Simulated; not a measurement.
**Single-point calculation, with input and output: SrW₃**

- system: SrW₃ (I4/mmm, 4 atoms in the cell)
- method: DFT, PBE, plane waves, PAW, no spin polarisation

The structure was built on a prototype by a generator; it need not be a known phase. Figures and captions count atoms from 1; the log counts them from 0 in places.

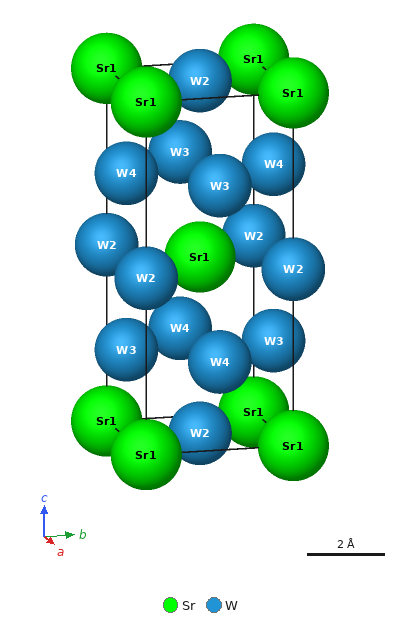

Figure 1. The structure as given in the input (spheres-only view of the cell 2 times as large as that of the calculation, set on its symmetry axes, seen slightly off an axis; atoms are numbered from 1 in the order of the input).

Key numbers:

```csv
quantity,value
outcome,converged
space group (tolerance 0.01 Å),I4/mmm (139)
electrons treated,52
free energy,−34692.2046 eV
Fermi energy,17.436 eV
gap on the k-point mesh,none (metallic)
pressure,0.04 GPa
largest force (length of the vector),under 0.001 eV/Å
hardware,"1 thread of Arm Neoverse V2, 128 GiB of memory available, shared host"
wall time,45 s
peak memory,0.8 GiB
```

Settings chosen away from the usual ones: basis.ecutwfc removed. Spin–orbit coupling is left out, which matters for W.

Input file:
```yaml
crystal:
  lattice:
    - [-2.0004012089, 2.0004012089, 4.7577665327]
    - [2.0004012089, -2.0004012089, 4.7577665327]
    - [2.0004012089, 2.0004012089, -4.7577665327]
  atoms:
    - { symbol: Sr, position: [0.0, 0.0, 0.0] }
    - { symbol: W, position: [0.5, 0.5, 0.0] }
    - { symbol: W, position: [0.25, 0.75, 0.5] }
    - { symbol: W, position: [0.75, 0.25, 0.5] }
kpoints:
  mp_grid: { grid: [16, 16, 16] }
hamiltonian:
  xc: pbe
scf:
  occupations: { method: gaussian, width: 0.1 }
output:
  forces: true
  eigenvalues: true
  stress: true
```

Command:
```bash
dft run input.yaml --threads 1 --pin off --max-ram 2560MiB --backend cpu --events-out ev --progress --plain --runs-dir out
```

Log:
```
Engine: dft, aarch64-unknown-linux-gnu
Pseudopotentials: kind: paw
Pseudopotential: Sr, paw, valence charge 10, recommended cutoff 420 eV (normal), Sr.paw
Pseudopotential: W, paw, valence charge 14, recommended cutoff 420 eV (normal), W.paw
Functional definition: PBE
  parameter kappa = 0.804
  parameter beta = 0.06672455060314922
  exchange = pbe_x(kappa = kappa, mu = beta*pi^2/3)
  correlation = pbe_c(beta = beta)
Crystal: 4 atoms, lattice volume = 76.155 Å³
Basis set: ecut = 420 eV, 1475 PW (Γ), exchange–correlation on 80×80×80 points (8 copies of the dense FFT grid, shifted against one another)
Bands: 32, of which v1, the nominal top of the filled ones, is band 26 counted from 1 (25 counted from 0)
Symmetry: 16 space group operations
Space group: I4/mmm (ITA 139), of the structure as read, at distance tolerance 4.2e-5 Å
k-points: 349 of 4096
Non-local potential: Sr, projectors of the file, l = 0: 3, l = 1: 2, l = 2: 2
Non-local potential: W, projectors of the file, l = 0: 3, l = 1: 2, l = 2: 2, l = 3: 1
PAW form: soft (Blöchl's): semilocal exchange-correlation on the pseudo side does not see the compensation charge
PAW one-centre angular grid: Sr, 110 points (default); XC on 64 Gauss nodes
PAW one-centre angular grid: W, 590 points (default); XC on 64 Gauss nodes
Initial density: superposition of atomic densities (neutral atoms: chi_scale 0, normalization atom), corrected by the library's trained network
Initial wavefunctions: pseudopotential atomic-orbital guess
Functional: x = pbe(κ = 0.804, μ = 0.2195149727645171), c = pbe(β = 0.06672455060314922)
SCF iter   1: F=—  HF=-34692.209600 eV  |F-HF|=—  |Δ(HF+E_count)|=         —  Δρ=7.78e-3  dr2=4.29e-2  ethr=1.77e-3  ⟨swp⟩=6.3  Hψ=55240  notcnv=0
preconditioner: auto → Kerker (q_TF=auto, 2.560 Å⁻¹)  [metal: Δε(μ)=0.002 eV  Ē_g=6.727 eV  σ=0.100 eV  W_gap=0.01  n_scr=22 (ndim 8)  ℏωp=21.7 eV  f_vac=0.000  D(μ)=3.31/eV (n_scr^D=32)]
SCF iter   2: F=—  HF=-34692.205723 eV  |F-HF|=—  |Δ(HF+E_count)|=   3.88e-3  Δρ=4.29e-3  dr2=1.26e-2  ethr=8.24e-5  ⟨swp⟩=1.2  Hψ=14160  notcnv=0
SCF iter   3: F=—  HF=-34692.204581 eV  |F-HF|=—  |Δ(HF+E_count)|=   1.14e-3  Δρ=5.20e-4  dr2=2.59e-4  ethr=2.42e-5  ⟨swp⟩=2.0  Hψ=13896  notcnv=0
SCF iter   4: F=—  HF=-34692.204560 eV  |F-HF|=—  |Δ(HF+E_count)|=   2.08e-5  Δρ=1.20e-4  dr2=1.29e-5  ethr=4.98e-7  ⟨swp⟩=2.0  Hψ=14324  notcnv=0
SCF iter   5: F=—  HF=-34692.204559 eV  |F-HF|=—  |Δ(HF+E_count)|=   1.10e-6  Δρ=3.31e-5  dr2=9.47e-7  ethr=2.49e-8  ⟨swp⟩=2.0  Hψ=14192  notcnv=0
SCF iter   6: F=-34692.204559 eV  HF=-34692.204559 eV  |F-HF|=8.96e-9  |Δ(HF+E_count)|=   7.33e-8  Δρ=6.43e-6  dr2=2.96e-8  ethr=1.92e-10  ⟨swp⟩=8.9  Hψ=55106  notcnv=0
SCF 1 converged in 6 iterations: F = -34692.204559 eV  dr2 = 2.96e-8
  greatest PAW one-centre occupation: 1.000 electrons in one spin orbital (limit 2), on the W atom at site 3 (counted from 0), in its partial waves of l = 0
```

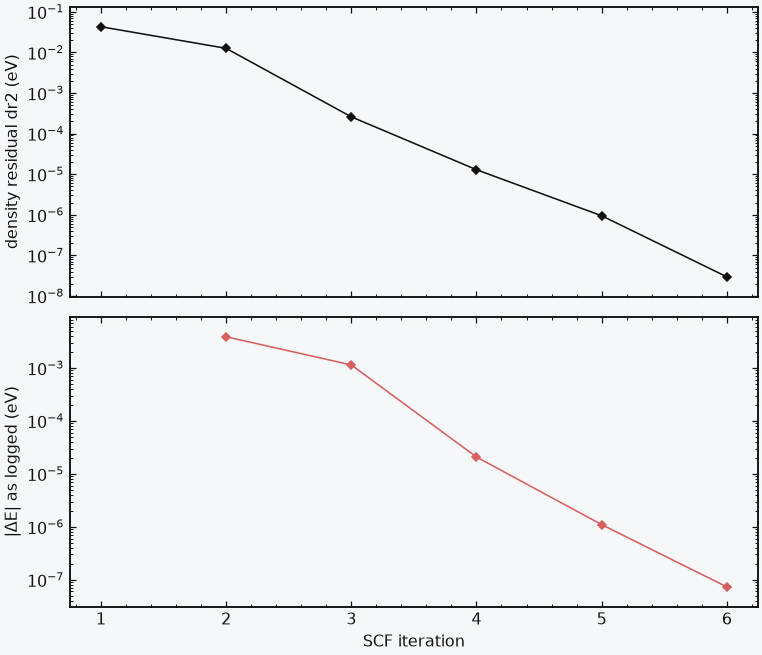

Figure 2. Convergence of the self-consistent field: density residual dr2 and size of the energy change against the SCF iteration. The residual falls at every step.

```
SCF converged after 6 iterations
Free energy (F): -34692.204559 eV
Harris-Foulkes:  -34692.204559 eV  (|F-HF|=8.96e-9)
Internal energy: -34692.187901 eV  (E = F + TS)
E sigma→0 (E₀):  -34692.196230 eV
Entropy (-TS):   -0.016657 eV (-4.164 meV/atom)
Fermi energy:    17.436099 eV
--- Per-component energies (eV) ---
  E_band       = -423.913804
  E_kinetic    = 1593.315669
  E_local      = -2738.334250  (includes V_loc(G=0)·N_el)
  E_nonlocal   = 210.250277
  E_hartree    = 900.414045
  E_xc         = -970.823011
  E_vxc        = -874.451197  (∫ρ·V_xc dr)
  E_paw        = -28382.544896  (= ΣΔE_a)
  E_vpaw       = -415.524560  (= ΣTr[D̂ρ^β])
  E_aug_tail   = -0.000182  (compensation charges beyond the density's cutoff)
  E_ewald      = -5304.465554
  E_smearing   = -0.016657  (= −TS)
  E_closure    = 0.000000  (closes the sum)
  Σ components = -34692.204559   (vs F -34692.204559, Δ=0.00e0)
--- Forces (eV/Å), atoms counted from 1 ---
  atom   1  Sr     0.00000000    -0.00000000    -0.00000000
  atom   2  W      0.00000000    -0.00000000    -0.00000000
  atom   3  W      0.00000000     0.00000000     0.00000000
  atom   4  W     -0.00000000     0.00000000    -0.00000000
  max |Σ_I F_I| component: 1.73e-18 eV/Å
--- Stress (GPa, compression-positive) ---
        0.048065      -0.000000       0.000000
       -0.000000       0.048065      -0.000000
        0.000000      -0.000000       0.020897
  P = ⅓ Tr σ = 0.0390 GPa (0.390 kbar)
--- Band table (eV; the first three rows and the last of 349) ---
  k-point 0: bands = ["-56.3380", "-56.2785", "-56.2561", "-20.7850", "-20.7850", "-20.7344", "-20.5835", "-20.5835", "-20.4633", "-20.3045", "-20.2081", "-20.2081", "-15.9346", "1.7102", "1.7436", "1.7436", "10.1635", "13.3990", "13.9071", "14.1873", "14.5889", "16.1631", "16.1631", "16.4551", "16.4551", "16.6897", "18.0176", "18.1544", "19.0219", "19.0219", "19.5968", "21.1147"]
  k-point 1: bands = ["-56.3365", "-56.2785", "-56.2576", "-20.7923", "-20.7620", "-20.7259", "-20.5900", "-20.5856", "-20.4598", "-20.3061", "-20.2341", "-20.2061", "-15.9295", "1.7038", "1.7100", "1.7347", "10.2874", "13.5162", "13.9919", "14.2772", "14.6926", "16.0263", "16.2129", "16.2485", "16.4915", "16.7816", "18.1567", "18.2320", "18.7720", "19.0698", "19.5539", "21.0984"]
  k-point 2: bands = ["-56.3321", "-56.2786", "-56.2617", "-20.8088", "-20.7053", "-20.6963", "-20.6069", "-20.5908", "-20.4514", "-20.3110", "-20.3077", "-20.2006", "-15.9166", "1.6054", "1.7098", "1.7098", "10.6401", "13.8023", "14.2423", "14.5720", "14.9953", "15.6833", "15.6927", "16.5007", "16.5604", "17.0192", "18.2532", "18.3888", "18.4308", "19.0901", "19.3591", "20.7287"]
  k-point 348: bands = ["-56.3337", "-56.2829", "-56.2561", "-20.8140", "-20.8140", "-20.6152", "-20.5479", "-20.5479", "-20.4618", "-20.4386", "-20.2139", "-20.2139", "-15.9143", "1.5813", "1.7656", "1.7656", "11.8855", "12.7166", "13.4835", "13.8066", "14.2354", "14.2354", "14.5619", "16.0794", "16.5921", "17.4710", "19.3626", "19.3626", "20.0945", "20.0945", "20.7865", "21.2795"]
```

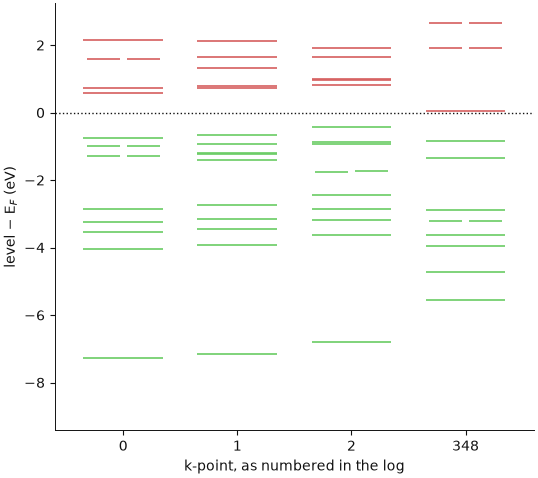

Figure 3. Kohn–Sham levels near the Fermi level (dotted) at the few k-points that the log prints; levels within 0.02 eV of each other stand side by side. The system is metallic on the full mesh.
